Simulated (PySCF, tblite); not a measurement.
# C14H16O3S: electronic excitations, NMR shifts, part 2 of 2

tblite 0.8.0 and PySCF 2.14.0. Atoms count from 0. Earlier steps stand in the parts before.

## Step 5: NMR shifts: GIAO KT3/pcSseg-1

What the job is given:

```
{"job": {"kind": "nmr", "xc": "KT3", "basis": "pcSseg-1", "pop": false}, "charge": 0, "multiplicity": 1}
C      5.707630    -0.127849    -0.800787
C      5.338644     0.312268     0.611558
C      3.995697    -0.247804     1.088333
C      2.819615     0.234954     0.261491
S      1.330598    -0.415378     1.029461
O      1.294087    -1.840331     0.926635
O      1.138856     0.162414     2.322548
O      0.282155     0.237746    -0.027511
C     -1.080161     0.042560     0.078507
C     -1.633303    -0.712968     1.126807
C     -2.987595    -0.880426     1.198825
C     -3.848164    -0.307798     0.239332
C     -5.248511    -0.465501     0.293539
C     -6.053194     0.103614    -0.653337
C     -5.494436     0.855765    -1.698710
C     -4.140858     1.026905    -1.779541
C     -3.282500     0.453033    -0.817549
C     -1.883932     0.613888    -0.874726
H      5.009982     0.273481    -1.531237
H      5.703301    -1.212515    -0.877770
H      6.703248     0.229068    -1.054775
H      6.113990    -0.024392     1.301792
H      5.305160     1.402661     0.653956
H      3.821736     0.055354     2.123072
H      4.012421    -1.338845     1.061439
H      2.824554    -0.151080    -0.751231
H      2.722051     1.315597     0.268481
H     -0.969723    -1.146390     1.856636
H     -3.416883    -1.460507     2.002399
H     -5.675010    -1.045187     1.099229
H     -7.124995    -0.019297    -0.605693
H     -6.144644     1.299161    -2.439026
H     -3.706121     1.604762    -2.582319
H     -1.441765     1.190786    -1.672489
```

Level: GIAO KT3/pcSseg-1 NMR shielding, non-relativistic, gas phase.

The log of the run:

```text
start: PBE on a coarse grid of 28553 points
cycle   1  E = -1165.0901364384  dE =  3.389e+00  |g| = 1.508e+00  |ddm| = 6.184e+00
cycle   2  E = -1163.4657188060  dE =  1.624e+00  |g| = 3.253e+00  |ddm| = 4.091e+00
cycle   3  E = -1165.4349107063  dE = -1.969e+00  |g| = 6.942e-01  |ddm| = 3.310e+00
cycle   4  E = -1165.5295810307  dE = -9.467e-02  |g| = 2.507e-01  |ddm| = 8.946e-01
cycle   5  E = -1165.5384988917  dE = -8.918e-03  |g| = 1.200e-01  |ddm| = 2.848e-01
cycle   6  E = -1165.5414874240  dE = -2.989e-03  |g| = 3.662e-02  |ddm| = 1.436e-01
cycle   7  E = -1165.5418137600  dE = -3.263e-04  |g| = 1.407e-02  |ddm| = 5.190e-02
cycle   8  E = -1165.5418608885  dE = -4.713e-05  |g| = 4.932e-03  |ddm| = 1.804e-02
final grid: 261165 points
cycle   9  E = -1181.5687003133  dE = -4.296e-02  |g| = 2.056e-01  |ddm| = 1.019e+00
cycle  10  E = -1181.5553638194  dE =  1.334e-02  |g| = 3.171e-01  |ddm| = 4.525e-01
cycle  11  E = -1181.5737182932  dE = -1.835e-02  |g| = 6.717e-02  |ddm| = 3.464e-01
cycle  12  E = -1181.5744591334  dE = -7.408e-04  |g| = 2.526e-02  |ddm| = 8.181e-02
cycle  13  E = -1181.5746212867  dE = -1.622e-04  |g| = 7.635e-03  |ddm| = 3.348e-02
cycle  14  E = -1181.5746393701  dE = -1.808e-05  |g| = 1.400e-03  |ddm| = 1.016e-02
cycle  15  E = -1181.5746370375  dE =  2.333e-06  |g| = 8.605e-04  |ddm| = 2.176e-03
cycle  16  E = -1181.5746403010  dE = -3.264e-06  |g| = 2.436e-04  |ddm| = 1.084e-03
cycle  17  E = -1181.5746369856  dE =  3.315e-06  |g| = 7.000e-05  |ddm| = 3.783e-04
converged SCF energy = -1181.5746369856

GIAO shielding tensors (ppm)
atom      isotropic    diamagn.    paramagn.     s11        s22        s33       span
  0 C      169.412     245.054     -75.642    155.867    168.431    183.939     28.072
  1 C      157.371     245.064     -87.693    149.434    155.703    166.977     17.543
  2 C      157.692     248.855     -91.164    147.531    155.369    170.176     22.645
  3 C      126.428     262.441    -136.014     96.637    116.170    166.475     69.838
  4 S      211.322    1062.024    -850.702     80.628    188.249    365.089    284.461
  5 O       95.614     404.458    -308.844     56.011     74.700    156.131    100.120
  6 O       95.698     403.346    -307.648     56.142     74.071    156.880    100.738
  7 O       80.608     416.075    -335.467     -4.252     89.239    156.837    161.089
  8 C       39.150     254.829    -215.679    -36.818     49.648    104.621    141.440
  9 C       71.228     260.721    -189.492     -6.511     56.820    163.376    169.887
 10 C       62.172     253.425    -191.254    -24.270     54.645    156.141    180.411
 11 C       62.577     253.831    -191.255     -3.598      1.386    189.942    193.540
 12 C       62.739     238.217    -175.478    -28.847     56.950    160.115    188.962
 13 C       65.964     250.883    -184.919    -30.771     57.087    171.577    202.348
 14 C       64.434     251.566    -187.133    -33.962     55.252    172.010    205.972
 15 C       63.483     244.178    -180.695    -27.969     60.118    158.300    186.270
 16 C       58.714     255.180    -196.466     -5.798     -2.601    184.541    190.339
 17 C       78.308     259.562    -181.254     12.093     70.572    152.259    140.167
 18 H       30.716      31.247      -0.531     25.850     30.940     35.358      9.508
 19 H       30.954      27.593       3.360     27.202     29.193     36.466      9.264
 20 H       30.442      21.504       8.938     26.055     27.565     37.707     11.653
 21 H       29.751      23.226       6.525     24.357     28.652     36.244     11.887
 22 H       30.299      28.454       1.845     25.897     29.503     35.498      9.602
 23 H       29.450      30.557      -1.107     23.615     30.700     34.036     10.421
 24 H       29.910      31.553      -1.644     24.982     31.182     33.565      8.583
 25 H       28.300      39.378     -11.078     23.184     29.878     31.838      8.653
 26 H       28.814      38.440      -9.626     24.482     30.658     31.303      6.821
 27 H       23.423      36.422     -12.999     16.472     22.558     31.240     14.769
 28 H       24.009      34.722     -10.713     18.930     24.688     28.408      9.479
 29 H       23.992      30.361      -6.369     19.216     24.489     28.269      9.053
 30 H       24.303      25.181      -0.878     20.113     25.724     27.073      6.960
 31 H       24.244      27.489      -3.245     20.095     25.433     27.202      7.107
 32 H       24.053      33.715      -9.662     19.101     24.332     28.728      9.627
 33 H       24.579      39.260     -14.681     18.946     24.775     30.016     11.070
```

Wall time 66 s (1 thread of Arm Neoverse N1, shared host); peak memory 0.57 GiB.

Shifts follow as δ = σ(reference) − σ, with reference shieldings (ppm) from runs at the same level and on the same kind of geometry: 1H TMS 31.76, 13C TMS 184.7, 17O H2O 330.8. The references are single molecules in the gas phase, so shifts against H2O, NH3, PH3, H3PO4 or CFCl3 are not on the usual liquid scales and can be off by tens of ppm. Atoms listed in one row are averaged.

| atoms | environment | σ (ppm) | δ (ppm) |
| --- | --- | --- | --- |
| C8 | aromatic carbon bearing oxygen | 39.2 | 145.6 |
| C16 | ring-fusion aromatic carbon | 58.7 | 126.0 |
| C10 | aromatic CH | 62.2 | 122.6 |
| C11 | ring-fusion aromatic carbon | 62.6 | 122.1 |
| C12 | aromatic CH | 62.7 | 122.0 |
| C15 | aromatic CH | 63.5 | 121.2 |
| C14 | aromatic CH | 64.4 | 120.3 |
| C13 | aromatic CH | 66.0 | 118.8 |
| C9 | aromatic CH | 71.2 | 113.5 |
| C17 | aromatic CH | 78.3 | 106.4 |
| C3 | sp3 CH2 bonded to S | 126.4 | 58.3 |
| C1 | sp3 CH2 | 157.4 | 27.4 |
| C2 | sp3 CH2 | 157.7 | 27.0 |
| C0 | methyl carbon | 169.4 | 15.3 |
| H27 | hydrogen on an aromatic CH | 23.42 | 8.34 |
| H29 | hydrogen on an aromatic CH | 23.99 | 7.77 |
| H28 | hydrogen on an aromatic CH | 24.01 | 7.75 |
| H32 | hydrogen on an aromatic CH | 24.05 | 7.71 |
| H31 | hydrogen on an aromatic CH | 24.24 | 7.52 |
| H30 | hydrogen on an aromatic CH | 24.30 | 7.46 |
| H33 | hydrogen on an aromatic CH | 24.58 | 7.18 |
| H25, H26 | hydrogen on an sp3 CH2 bonded to S | 28.56 | 3.20 |
| H23, H24 | hydrogen on an sp3 CH2 | 29.68 | 2.08 |
| H21, H22 | hydrogen on an sp3 CH2 | 30.03 | 1.73 |
| H18, H19, H20 | hydrogen on a methyl carbon | 30.70 | 1.06 |
| S4 | sulfonyl sulfur | 211 | – |
| O7 | oxygen bonded to C, S | 80.6 | 250.2 |
| O5, O6 | S=O oxygen | 95.7 | 235.1 |

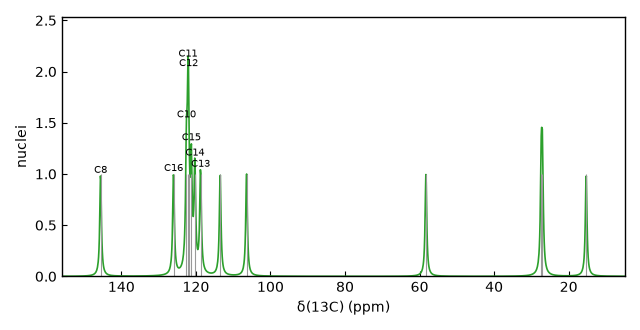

13C lines at the computed shifts, without couplings. Lines are broadened to a width of 0.52 ppm (Lorentzian).

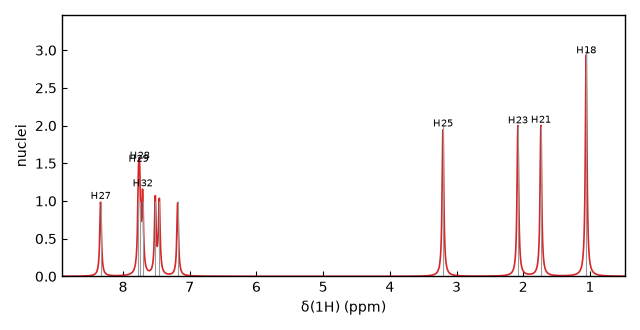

1H lines at the computed shifts, without couplings. Lines are broadened to a width of 0.03 ppm (Lorentzian).

Ring of atoms C8, C9, C10, C11, C16, C17: NICS(0) -10.4, NICS(1) -11.4, NICS(1)zz -27.0 ppm (means of both faces).

Ring of atoms C11, C12, C13, C14, C15, C16: NICS(0) -8.8, NICS(1) -11.2, NICS(1)zz -27.8 ppm (means of both faces).

## Step 6: Results

The summary covers parts 1 to 2.

| quantity | value |
| --- | --- |
| strongest single infrared mode (GFN2-xTB) | 1280 cm⁻¹, 474 km/mol |
| zero-point energy (GFN2-xTB) | 167.8 kcal/mol |
| lowest singlet (CAM-B3LYP/def2-SVP) | 4.70 eV (264 nm), f = 0.019 |
| brightest single state of those computed | state 5, 6.66 eV, f = 1.367 |
| lowest triplet | 3.08 eV |
| vertical ionisation energy (ΔSCF) | 7.95 eV |
| 13C shifts against TMS (KT3/pcSseg-1) | 145.6, 126.0, 122.6, 122.1, 122.0, 121.2, 120.3, 118.8, 113.5, 106.4, 58.3, 27.4, 27.0, 15.3 ppm |
| 1H shifts against TMS (KT3/pcSseg-1, means over atoms taken as alike) | 8.34, 7.77, 7.75, 7.71, 7.52, 7.46, 7.18, 3.20, 2.08, 1.73, 1.06 ppm |
| 17O shifts against H2O (KT3/pcSseg-1, means over atoms taken as alike) | 250.2, 235.1 ppm |
| shieldings of S (KT3/pcSseg-1) | S4 211.3 ppm |

**Reading.** The lowest mode is slightly imaginary (13i cm⁻¹), a soft motion within the noise of the Hessian, so the minimum is not strictly shown. The strongest single mode, at 1280 cm⁻¹, has its largest shares on S4, O5 and O6 (the list is cut at 3 atoms). GFN2-xTB is a fitted tight-binding method: band positions and strengths are rough. Its intensities can rank the bands wrongly. The lowest singlet, at 4.70 eV, is HOMO−1→LUMO 0.37, HOMO→LUMO+1 0.35 and is weak; of the 6 states computed, the strongest absorption comes from state 5 at 6.66 eV (the last state computed is bright too, and its partners may lie past the list). The lowest triplet lies 1.61 eV below the lowest singlet. The basis of CAM-B3LYP/def2-SVP has no diffuse functions, so Rydberg states are missing and the high states are unreliable. The orbital energy would give 7.38 eV for ionisation, ΔSCF gives 7.95 eV. At KT3/pcSseg-1: The widest tensor belongs to S4: span 284 ppm, with a paramagnetic part of -851 ppm. NICS(1)zz of -27 ppm above the planar ring from C8 marks a diatropic (aromatic) ring current. NICS(1)zz of -28 ppm above the planar ring from C11 marks a diatropic (aromatic) ring current.
